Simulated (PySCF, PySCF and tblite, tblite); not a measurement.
# C6H8Se: telling isomers apart by computed NMR, part 2 of 3

PySCF and tblite. Atoms count from 0. The steps go on from the part before.

## (6) GFN2-xTB relaxation, isomer B, conformer 1

The job: settings as JSON, then the geometry in Å.

```
{"job": {"xc": "GFN2-xTB", "basis": "xTB", "kind": "relax"}, "charge": 0, "multiplicity": 1}
C      2.996400    -0.075300     0.058700
C      1.797400     0.038800     0.241700
C      0.365300     0.160600     0.489500
C     -0.410600    -0.979700    -0.164500
C     -1.894600    -0.660700    -0.072600
Se    -2.107900     1.260300    -0.323900
C     -0.180900     1.468200    -0.102900
H      4.034500    -0.161400    -0.104700
H      0.178700     0.151900     1.584800
H     -0.203600    -1.945000     0.374700
H     -0.118800    -1.095900    -1.226400
H     -2.294800    -0.938100     0.921700
H     -2.462400    -1.208400    -0.852100
H      0.040900     2.319600     0.572600
H      0.255900     1.673000    -1.098700
```

Log:

```text
step      E/eV     max force
  0    -544.88115    2.123
  1    -544.83921    5.593
  2    -544.95785    0.358
  3    -544.96439    0.227
  4    -544.96930    0.127
  5    -544.97084    0.099
  6    -544.97302    0.126
  7    -544.97431    0.143
  8    -544.97551    0.118
  9    -544.97636    0.086
 10    -544.97715    0.075
 11    -544.97787    0.076
 12    -544.97869    0.077
 13    -544.97968    0.089
 14    -544.98078    0.083
 15    -544.98168    0.070
 16    -544.98229    0.050
 17    -544.98274    0.062
 18    -544.98314    0.056
 19    -544.98344    0.042
 20    -544.98364    0.031
 21    -544.98364    0.031
 22    -544.98373    0.029
 23    -544.98383    0.161
 24    -544.98393    0.094
 25    -544.98401    0.026
 26    -544.98408    0.022
 27    -544.98422    0.062
 28    -544.98434    0.057
 29    -544.98446    0.026
 30    -544.98457    0.025
 31    -544.98470    0.045
 32    -544.98484    0.050
 33    -544.98501    0.034
 34    -544.98520    0.042
 35    -544.98540    0.039
 36    -544.98559    0.042
 37    -544.98577    0.042
 38    -544.98594    0.034
 39    -544.98610    0.038
 40    -544.98625    0.042
 41    -544.98637    0.031
 42    -544.98648    0.026
 43    -544.98654    0.015
 44    -544.98657    0.014
 45    -544.98659    0.010
 46    -544.98660    0.009
 47    -544.98661    0.009
 48    -544.98662    0.008
 49    -544.98663    0.010
 50    -544.98664    0.009
 51    -544.98666    0.010
 52    -544.98667    0.009
 53    -544.98667    0.006
 54    -544.98668    0.005
 55    -544.98668    0.005
 56    -544.98668    0.006
 57    -544.98669    0.007
 58    -544.98669    0.005
 59    -544.98669    0.004
```

Relaxing gained 0.106 eV and moved the atoms by 0.08 Å on average (rms).

GFN2-xTB relaxation, isomer B, conformer 2:

The job: settings as JSON, then the geometry in Å.

```
{"job": {"xc": "GFN2-xTB", "basis": "xTB", "kind": "relax"}, "charge": 0, "multiplicity": 1}
C      2.480600     0.987300     0.405400
C      1.561700     0.305100    -0.001500
C      0.468000    -0.545800    -0.475000
C     -0.712300     0.328100    -0.957100
C     -1.449800     0.860600     0.277400
Se    -1.381900    -0.482500     1.671600
C     -0.052600    -1.453900     0.628100
H      3.272500     1.600300     0.760300
H      0.842500    -1.157900    -1.323900
H     -1.414000    -0.313500    -1.535400
H     -0.371000     1.151100    -1.603600
H     -2.507500     1.094400     0.018100
H     -0.953500     1.785300     0.646400
H     -0.552200    -2.339900     0.178300
H      0.765200    -1.810800     1.288900
```

Log:

```text
step      E/eV     max force
  0    -544.85261    1.520
  1    -544.86775    3.937
  2    -544.93063    0.819
  3    -544.94146    0.306
  4    -544.94421    0.135
  5    -544.94663    0.161
  6    -544.94783    0.110
  7    -544.94919    0.084
  8    -544.94999    0.078
  9    -544.95069    0.077
 10    -544.95129    0.061
 11    -544.95189    0.060
 12    -544.95250    0.079
 13    -544.95326    0.099
 14    -544.95418    0.080
 15    -544.95516    0.077
 16    -544.95605    0.068
 17    -544.95693    0.113
 18    -544.95807    0.140
 19    -544.95956    0.120
 20    -544.96110    0.105
 21    -544.96235    0.088
 22    -544.96339    0.114
 23    -544.96440    0.123
 24    -544.96537    0.089
 25    -544.96600    0.055
 26    -544.96629    0.047
 27    -544.96648    0.041
 28    -544.96668    0.036
 29    -544.96668    0.036
 30    -544.96677    0.024
 31    -544.96687    0.080
 32    -544.96688    0.123
 33    -544.96699    0.034
 34    -544.96710    0.039
 35    -544.96730    0.102
 36    -544.96745    0.095
 37    -544.96757    0.042
 38    -544.96767    0.036
 39    -544.96778    0.074
 40    -544.96790    0.079
 41    -544.96799    0.044
 42    -544.96804    0.020
 43    -544.96809    0.037
 44    -544.96814    0.044
 45    -544.96817    0.026
 46    -544.96818    0.010
 47    -544.96820    0.020
 48    -544.96821    0.028
 49    -544.96822    0.023
 50    -544.96824    0.009
 51    -544.96825    0.014
 52    -544.96827    0.026
 53    -544.96829    0.030
 54    -544.96830    0.018
 55    -544.96832    0.010
 56    -544.96834    0.024
 57    -544.96836    0.031
 58    -544.96838    0.024
 59    -544.96839    0.011
 60    -544.96840    0.012
 61    -544.96841    0.021
 62    -544.96843    0.022
 63    -544.96844    0.013
 64    -544.96845    0.007
 65    -544.96845    0.008
 66    -544.96846    0.009
 67    -544.96846    0.004
 68    -544.96846    0.002
```

The energy fell by 0.116 eV, and the atoms moved 0.12 Å (root mean square).

## (7) Shieldings, isomer B, conformer 1: PBE0/pcSseg-1

The job: settings as JSON, then the geometry in Å.

```
{"job": {"xc": "PBE0", "basis": "pcSseg-1", "kind": "nmr", "pop": false}, "charge": 0, "multiplicity": 1}
C      2.969073    -0.061176     0.111881
C      1.790246     0.030016     0.296020
C      0.358279     0.151214     0.479609
C     -0.411780    -0.982553    -0.207726
C     -1.890606    -0.692419    -0.032177
Se    -2.103659     1.260599    -0.304306
C     -0.145272     1.460130    -0.126181
H      4.004385    -0.147177    -0.032564
H      0.131434     0.133925     1.552804
H     -0.154716    -1.951035     0.225137
H     -0.150334    -0.997823    -1.268290
H     -2.230889    -0.922238     0.979340
H     -2.516730    -1.218714    -0.751087
H      0.073467     2.325938     0.497791
H      0.272689     1.619302    -1.122373
```

Log:

```text
coarse grid: 58192 points
cycle   1  E = -2634.0405947693  dE = -1.207e-01  |g| = 7.304e-01  |ddm| = 3.921e+00
cycle   2  E = -2634.0529624349  dE = -1.237e-02  |g| = 4.689e-01  |ddm| = 8.726e-01
cycle   3  E = -2634.0790431390  dE = -2.608e-02  |g| = 1.252e-01  |ddm| = 4.562e-01
cycle   4  E = -2634.0819472186  dE = -2.904e-03  |g| = 4.808e-02  |ddm| = 1.780e-01
cycle   5  E = -2634.0824997645  dE = -5.525e-04  |g| = 1.435e-02  |ddm| = 4.502e-02
cycle   6  E = -2634.0825486235  dE = -4.886e-05  |g| = 4.747e-03  |ddm| = 1.877e-02
cycle   7  E = -2634.0825542423  dE = -5.619e-06  |g| = 8.250e-04  |ddm| = 4.604e-03
final grid: 123304 points
cycle   8  E = -2634.0825406370  dE =  5.422e-08  |g| = 1.044e-03  |ddm| = 3.234e-03
cycle   9  E = -2634.0825402141  dE =  4.229e-07  |g| = 1.684e-03  |ddm| = 2.584e-03
cycle  10  E = -2634.0825408802  dE = -6.661e-07  |g| = 3.720e-04  |ddm| = 1.494e-03
cycle  11  E = -2634.0825409145  dE = -3.431e-08  |g| = 2.669e-05  |ddm| = 3.590e-04
cycle  12  E = -2634.0825409147  dE = -1.428e-10  |g| = 8.983e-06  |ddm| = 4.372e-05
converged SCF energy = -2634.0825409147

GIAO shielding tensors (ppm)
atom      isotropic    diamagn.    paramagn.     s11        s22        s33       span
  0 C      110.322     258.309    -147.987     40.624     42.466    247.876    207.252
  1 C       97.828     255.813    -157.985     -4.055     -2.341    299.880    303.935
  2 C      149.274     246.825     -97.551    123.223    152.684    171.915     48.692
  3 C      143.403     246.021    -102.618    112.701    155.008    162.500     49.799
  4 C      152.273     245.660     -93.388    113.963    166.312    176.543     62.580
  5 Se    1561.256    2996.813   -1435.557   1108.996   1370.494   2204.277   1095.281
  6 C      146.950     244.544     -97.594    107.378    155.226    178.246     70.868
  7 H       30.135      34.203      -4.069     24.854     24.926     40.625     15.771
  8 H       29.121      28.434       0.686     24.258     28.224     34.880     10.622
  9 H       29.382      29.190       0.192     23.979     27.794     36.374     12.395
 10 H       29.931      29.670       0.261     25.548     28.564     35.681     10.133
 11 H       28.673      28.557       0.116     22.320     26.490     37.208     14.889
 12 H       28.888      28.061       0.827     22.808     26.429     37.426     14.618
 13 H       28.703      28.247       0.456     22.658     27.361     36.088     13.430
 14 H       28.710      28.713      -0.004     22.308     27.850     35.971     13.662
```

It took 44 s on 1 thread of Arm Neoverse N1, shared host; peak memory 0.91 GiB.

In short: HOMO -6.09 eV, LUMO 0.06 eV; dipole 1.44 D.

## (8) Shieldings, isomer B, conformer 2: PBE0/pcSseg-1

The job: settings as JSON, then the geometry in Å.

```
{"job": {"xc": "PBE0", "basis": "pcSseg-1", "kind": "nmr", "pop": false}, "charge": 0, "multiplicity": 1}
C      2.359035     1.033939     0.450252
C      1.513236     0.313717     0.006164
C      0.463166    -0.550096    -0.501319
C     -0.737459     0.281424    -0.969444
C     -1.361552     0.916970     0.259370
Se    -1.382500    -0.493678     1.645294
C     -0.039292    -1.495468     0.590534
H      3.110992     1.659702     0.828672
H      0.868479    -1.137640    -1.334341
H     -1.457420    -0.380167    -1.456556
H     -0.429322     1.049216    -1.681672
H     -2.380536     1.261973     0.089921
H     -0.752616     1.740357     0.635504
H     -0.536779    -2.366789     0.160100
H      0.758154    -1.825470     1.255609
```

Log:

```text
coarse grid: 58192 points
cycle   1  E = -2634.0387718603  dE = -1.156e-01  |g| = 7.317e-01  |ddm| = 3.815e+00
cycle   2  E = -2634.0506530963  dE = -1.188e-02  |g| = 4.718e-01  |ddm| = 8.331e-01
cycle   3  E = -2634.0783179499  dE = -2.766e-02  |g| = 1.251e-01  |ddm| = 4.514e-01
cycle   4  E = -2634.0814063987  dE = -3.088e-03  |g| = 4.405e-02  |ddm| = 1.599e-01
cycle   5  E = -2634.0818968432  dE = -4.904e-04  |g| = 1.192e-02  |ddm| = 4.348e-02
cycle   6  E = -2634.0819259475  dE = -2.910e-05  |g| = 5.247e-03  |ddm| = 1.399e-02
cycle   7  E = -2634.0819328809  dE = -6.933e-06  |g| = 7.760e-04  |ddm| = 4.494e-03
final grid: 123304 points
cycle   8  E = -2634.0819319123  dE =  8.251e-08  |g| = 1.070e-03  |ddm| = 3.368e-03
cycle   9  E = -2634.0819311536  dE =  7.587e-07  |g| = 2.050e-03  |ddm| = 2.439e-03
cycle  10  E = -2634.0819321811  dE = -1.028e-06  |g| = 2.888e-04  |ddm| = 1.559e-03
cycle  11  E = -2634.0819322024  dE = -2.126e-08  |g| = 2.489e-05  |ddm| = 2.994e-04
cycle  12  E = -2634.0819322024  dE = -8.640e-11  |g| = 6.215e-06  |ddm| = 2.680e-05
converged SCF energy = -2634.0819322024

GIAO shielding tensors (ppm)
atom      isotropic    diamagn.    paramagn.     s11        s22        s33       span
  0 C      109.357     257.915    -148.557     34.972     45.329    247.772    212.800
  1 C       96.360     264.141    -167.781    -12.532      3.366    298.246    310.777
  2 C      149.933     242.094     -92.161    130.698    155.348    163.752     33.053
  3 C      145.088     245.862    -100.774    118.116    151.866    165.284     47.168
  4 C      153.079     246.023     -92.945    112.905    166.665    179.666     66.761
  5 Se    1587.823    2996.665   -1408.842   1138.069   1381.353   2244.049   1105.980
  6 C      146.279     245.618     -99.340    109.118    153.750    175.968     66.850
  7 H       30.131      34.273      -4.142     24.623     24.897     40.872     16.250
  8 H       28.418      27.689       0.729     23.500     25.806     35.948     12.448
  9 H       30.015      29.759       0.256     25.301     26.985     37.760     12.459
 10 H       29.496      28.925       0.571     24.421     26.611     37.456     13.035
 11 H       28.876      28.345       0.532     22.601     26.341     37.687     15.086
 12 H       28.112      28.927      -0.815     23.559     24.801     35.976     12.417
 13 H       28.569      29.126      -0.557     21.558     26.792     37.358     15.801
 14 H       28.678      28.384       0.293     23.474     26.236     36.324     12.850
```

It took 44 s on 1 thread of Arm Neoverse N1, shared host; peak memory 1 GiB.

This run: HOMO -5.97 eV, LUMO 0.24 eV; dipole 1.76 D.

## (9) The ensemble, isomer B: properties at PBE0/pcSseg-1

The job: settings as JSON, then the geometry in Å.

```
{"job": {"study": "conf", "smiles": "C#C[C@@H]1CC[Se]C1", "search": {"seed": 7110, "n_embed": 60, "ff_keep": 14, "window": 2.5, "nmax": 6, "temps": [250, 298.15, 350], "t_ref": 298.15, "order": 0.002}, "level": {"nmr": {"xc": "PBE0", "basis": "pcSseg-1"}}, "kind": "conf"}, "charge": 0, "multiplicity": 1}
C      2.969073    -0.061176     0.111881
C      1.790246     0.030016     0.296020
C      0.358279     0.151214     0.479609
C     -0.411780    -0.982553    -0.207726
C     -1.890606    -0.692419    -0.032177
Se    -2.103659     1.260599    -0.304306
C     -0.145272     1.460130    -0.126181
H      4.004385    -0.147177    -0.032564
H      0.131434     0.133925     1.552804
H     -0.154716    -1.951035     0.225137
H     -0.150334    -0.997823    -1.268290
H     -2.230889    -0.922238     0.979340
H     -2.516730    -1.218714    -0.751087
H      0.073467     2.325938     0.497791
H      0.272689     1.619302    -1.122373
```

Log:

```text
conformer  sym    E(xTB)   E(DFT)   G(298.15 K)  weight  dipole/D
    1     C1      0.000    0.021    0.000   0.5429    1.441
    2     C1      0.421    0.000    0.102   0.4572    1.760

mean shielding (ppm) by class
class atoms           250 K   298.15 K      350 K
  0 C  0            109.874    109.881    109.887
  1 C  1             97.146     97.157     97.166
  2 C  2             149.58    149.575    149.571
  3 C  3            144.185    144.173    144.163
  4 C  4            152.647    152.641    152.636
  5 Se 5            1573.59   1573.401   1573.236
  6 C  6            146.638    146.643    146.647
  7 H  7             30.133     30.133     30.133
  8 H  8             28.795       28.8     28.804
  9 H  9             29.676     29.671     29.667
 10 H  10            29.729     29.732     29.735
 11 H  11            28.767     28.766     28.765
 12 H  12            28.528     28.533     28.538
 13 H  13            28.641     28.642     28.642
 14 H  14            28.695     28.695     28.695
```

The search (ETKDG, UFF, GFN2-xTB) embedded 60 structures, kept 2 distinct ones after the force field and 2 after xTB; 2 were carried on (window 2.5 kcal/mol at the search's own energies). Energies: PBE0/pcSseg-1 with D3(BJ).

The conformers at 298 K:

```csv
no.,group,mirror pair,ΔE xTB,ΔE DFT,ΔG,weight (%),μ (D),"A, B, C (GHz)"
1,C1,no,0.00,0.02,0.00,54.3,1.44,"4.78, 1.00, 0.86"
2,C1,no,0.42,0.00,0.10,45.7,1.76,"3.18, 1.29, 1.21"
```

Energies in kcal/mol. ΔG holds xTB vibrations and rotation, symmetry numbers and mirror pairs.

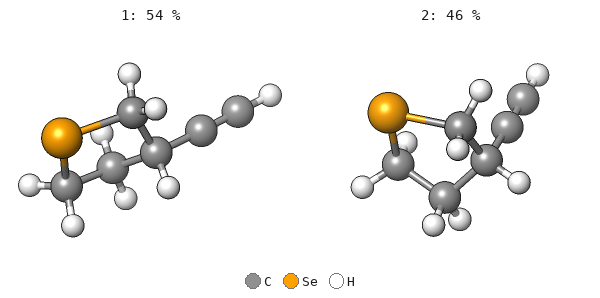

Conformers, most populated first.

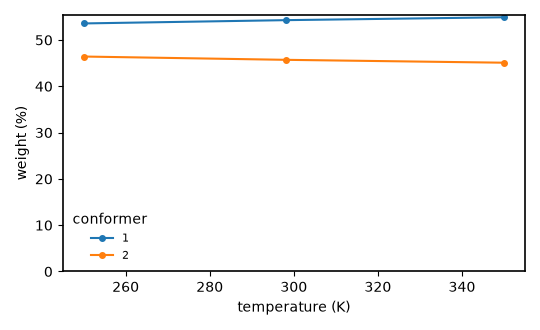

Weights against temperature.

How the weights hang on the way they are made:

| scheme | 1 | 2 | mean μ (D) |
| --- | --- | --- | --- |
| DFT free energy | 54 | 46 | 1.59 |
| DFT energy, symmetry counted | 49 | 51 | 1.60 |
| DFT energy alone | 49 | 51 | 1.60 |
| xTB energy, symmetry counted | 67 | 33 | 1.55 |
| xTB free energy | 71 | 29 | 1.53 |
| lowest conformer only | 100 | 0 | 1.44 |
| equal weights | 50 | 50 | 1.60 |

Shifts against references run at the same level (¹H TMS 31.72, ¹³C TMS 186.9, ⁷⁷Se Me2Se 1758 ppm of shielding), by class of atoms, at 298 K:

```csv
atoms,environment,no. 1,no. 2,average
C1,alkyne carbon,89.1,90.6,89.8
C0,terminal alkyne carbon,76.6,77.6,77.0
C3,sp3 CH2 in a ring,43.5,41.8,42.8
C6,sp3 CH2 bonded to Se,40.0,40.6,40.3
C2,propargylic sp3 CH,37.7,37.0,37.4
C4,sp3 CH2 bonded to Se,34.7,33.8,34.3
H12,hydrogen on an sp3 CH2 bonded to Se,2.83,3.61,3.18
H13,hydrogen on an sp3 CH2 bonded to Se,3.01,3.15,3.07
H14,hydrogen on an sp3 CH2 bonded to Se,3.01,3.04,3.02
H11,hydrogen on an sp3 CH2 bonded to Se,3.04,2.84,2.95
H8,hydrogen on a propargylic sp3 CH,2.60,3.30,2.92
H9,hydrogen on an sp3 CH2 in a ring,2.33,1.70,2.05
H10,hydrogen on an sp3 CH2 in a ring,1.79,2.22,1.98
H7,hydrogen on a terminal alkyne carbon,1.58,1.59,1.58
Se5,"selenium bonded to 2 C, in a 5-membered ring",197,170,185
```

Effective distances for nuclear Overhauser effects, ⟨r⁻⁶⟩^(−1/6) over all pairs of two classes (Å): H9···H10 1.77; H11···H12 1.78; H13···H14 1.78; H8···H13 2.41; H9···H11 2.44; H10···H12 2.44; H8···H9 2.47; H8···H10 2.76.

## (10) Shieldings, isomer B, conformer 1: PBE/pcSseg-1

The job: settings as JSON, then the geometry in Å.

```
{"job": {"xc": "PBE", "basis": "pcSseg-1", "grid": 1, "kind": "nmr", "pop": false}, "charge": 0, "multiplicity": 1}
C      2.969073    -0.061176     0.111881
C      1.790246     0.030016     0.296020
C      0.358279     0.151214     0.479609
C     -0.411780    -0.982553    -0.207726
C     -1.890606    -0.692419    -0.032177
Se    -2.103659     1.260599    -0.304306
C     -0.145272     1.460130    -0.126181
H      4.004385    -0.147177    -0.032564
H      0.131434     0.133925     1.552804
H     -0.154716    -1.951035     0.225137
H     -0.150334    -0.997823    -1.268290
H     -2.230889    -0.922238     0.979340
H     -2.516730    -1.218714    -0.751087
H      0.073467     2.325938     0.497791
H      0.272689     1.619302    -1.122373
```

Log:

```text
final grid: 58192 points
cycle   1  E = -2633.8912471414  dE = -3.059e-01  |g| = 9.659e-01  |ddm| = 4.015e+00
cycle   2  E = -2633.7915039034  dE =  9.974e-02  |g| = 1.002e+00  |ddm| = 1.538e+00
cycle   3  E = -2633.9508642113  dE = -1.594e-01  |g| = 3.590e-01  |ddm| = 1.381e+00
cycle   4  E = -2633.9824708058  dE = -3.161e-02  |g| = 1.354e-01  |ddm| = 6.086e-01
cycle   5  E = -2633.9858734183  dE = -3.403e-03  |g| = 7.499e-02  |ddm| = 1.551e-01
cycle   6  E = -2633.9872787128  dE = -1.405e-03  |g| = 1.583e-02  |ddm| = 6.563e-02
cycle   7  E = -2633.9873404471  dE = -6.173e-05  |g| = 2.528e-03  |ddm| = 2.082e-02
cycle   8  E = -2633.9873422573  dE = -1.810e-06  |g| = 1.229e-03  |ddm| = 5.791e-03
cycle   9  E = -2633.9873425680  dE = -3.106e-07  |g| = 3.130e-04  |ddm| = 1.464e-03
cycle  10  E = -2633.9873425925  dE = -2.456e-08  |g| = 1.192e-04  |ddm| = 4.593e-04
cycle  11  E = -2633.9873425961  dE = -3.608e-09  |g| = 1.481e-05  |ddm| = 1.346e-04
cycle  12  E = -2633.9873425962  dE = -4.002e-11  |g| = 8.778e-06  |ddm| = 2.464e-05
converged SCF energy = -2633.9873425962

GIAO shielding tensors (ppm)
atom      isotropic    diamagn.    paramagn.     s11        s22        s33       span
  0 C      109.516     256.970    -147.454     40.219     42.151    246.177    205.958
  1 C       94.624     253.936    -159.312     -7.149     -5.099    296.118    303.267
  2 C      142.015     248.604    -106.589    115.217    145.630    165.198     49.980
  3 C      136.704     246.386    -109.682    105.183    148.136    156.793     51.610
  4 C      145.336     246.166    -100.830    106.115    160.076    169.816     63.701
  5 Se    1448.990    2996.763   -1547.773    988.407   1277.403   2081.160   1092.754
  6 C      140.177     245.172    -104.994     99.987    148.857    171.688     71.701
  7 H       30.226      34.658      -4.432     25.089     25.172     40.418     15.329
  8 H       28.859      28.735       0.124     24.216     28.075     34.288     10.072
  9 H       29.203      29.261      -0.058     24.079     27.777     35.753     11.674
 10 H       29.772      29.955      -0.183     25.532     28.600     35.184      9.652
 11 H       28.426      28.659      -0.233     22.188     26.421     36.669     14.481
 12 H       28.724      28.048       0.675     22.877     26.480     36.814     13.937
 13 H       28.560      28.301       0.259     22.779     27.385     35.516     12.737
 14 H       28.514      29.052      -0.538     22.265     27.729     35.547     13.282
```

Run time: 41 s. Hardware: 1 thread of Arm Neoverse N1, shared host; peak memory 0.91 GiB.

In short: HOMO -4.89 eV, LUMO -0.88 eV; dipole 1.34 D.

[end of part 2 of 3]
